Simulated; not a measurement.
# Band structure of 2H-ScCl₂ under MoSi₂P₄ by spin

2H-ScCl₂ under MoSi₂P₄, a = 3.428 Å in the plane. Computed with PBE (a plane-wave cutoff of 420 eV and 18 × 18 × 1 k-points). The cell of 10 atoms carries a moment of 0.99 μB. Zero is the Fermi level, the same for both spins.

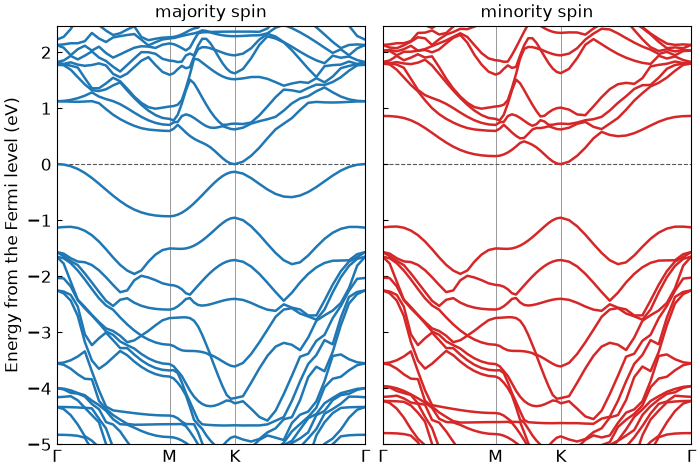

The majority spin has a gap of 0.00 eV at the Fermi level on these lines, from 0.00 to 0.00 eV. The minority spin has a gap of 0.96 eV at the Fermi level on these lines, from −0.95 to 0.00 eV. The bands are those of this one magnetic state; whether another order of the moments lies lower isn't tested here. The run leaves out spin–orbit coupling, which splits some of these bands by up to a few tenths of an eV.

Measured cost: 1.9 min on 4 threads of Arm Neoverse V1, shared host (SCF, bands and DOS, PBE-D3(BJ), spin-polarised, ScSi2MoP4Cl2, 10 atoms, k-mesh 18×18×1, cutoff 420 eV).
